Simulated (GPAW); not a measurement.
# Deformation density of Ti₃AlN

Ti₃AlN (space group Pm3̄m, No. 221), with a = 4.131 Å. The map shows the electron density less that of free, spherical, neutral atoms set at the same places, in a plane through a Ti atom and its nearest N neighbour. It comes from a PBE density from GPAW (a 550 eV cutoff and 6 × 6 × 6 k-points). The geometry is the one relaxed with PBE. Green marks more electrons than in the free atoms, pink fewer; grey discs hide the 0.65 Å about each nucleus in or near the plane.

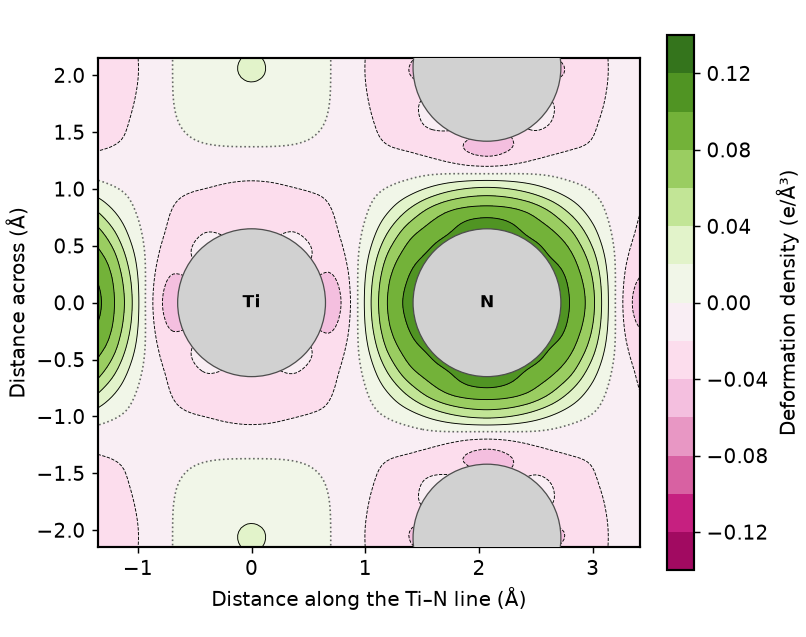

Ti and N are 2.07 Å apart. Halfway between them the deformation density is 0.037 e/Å³. In this plane N sits in a shell of extra electrons and Ti in one of missing electrons. Summed over the region nearest to each atom, the charges are N −0.48 e, Al +0.00 e and Ti +0.16 e (positive: electrons lost). The run says nothing on whether this crystal structure is the stable one.

Values given without a source come from calculations.

The run (GPAW, SCF and density, PBE, Ti3AlN, 5 atoms, k-mesh 6×6×6, cutoff 550 eV) took 11 s on 4 MPI ranks of Arm Neoverse V2, shared host.
